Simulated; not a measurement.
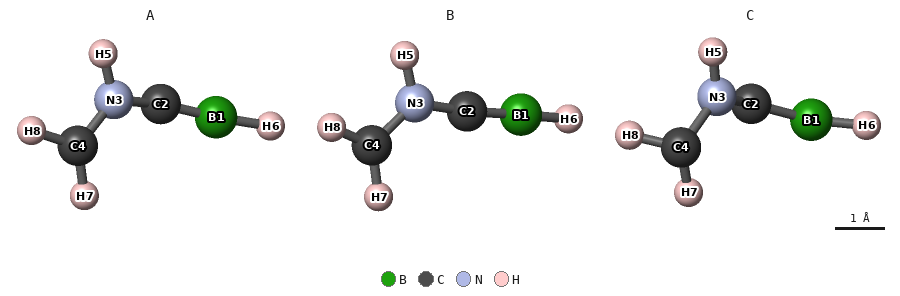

3 geometries from one relaxation of C2H4BN, in shuffled order. The picture is a ball-and-stick view, seen at a tilt.



Computed with RKS PBE-D4/def2-SVP. Settings: force threshold 0.03 eV/Å; at most 250 steps.

**Put them in the order of the run, from the start to the converged end.**

C, A, B. They are steps 0, 2, 8, at +36.5 kcal/mol, +6.03 kcal/mol relative to the last. The largest move after the best rigid fit is that of C2, 0.44 Å. Largest moves by element: C 0.44 Å, H 0.39 Å, B 0.30 Å, N 0.14 Å. Among the contacts that change: N3–C4 1.460 → 1.331 Å, B1–C2 1.463 → 1.349 Å, C2–N3 1.271 → 1.330 Å, B1–H6 1.150 → 1.193 Å. Bond angles that change, for instance: C2–B1–H6 155.5° → 178.6°, B1–C2–N3 153.4° → 175.2°, H7–C4–H8 110.4° → 123.1°. After 8 geometry steps the energy has fallen by 36.5 kcal/mol. Largest force component: 7.1 eV/Å at the start, 0.008 eV/Å at the end.

The run behind this (8 atoms in its input) took 12 s (wall time) on 2 threads of Intel Xeon Platinum 8175M. Command: `dft run in.yaml --threads 2 --pin off --events-out ev --progress --plain --max-ram 4352MiB`. The host was shared, so the time is rough. The program was a development build.
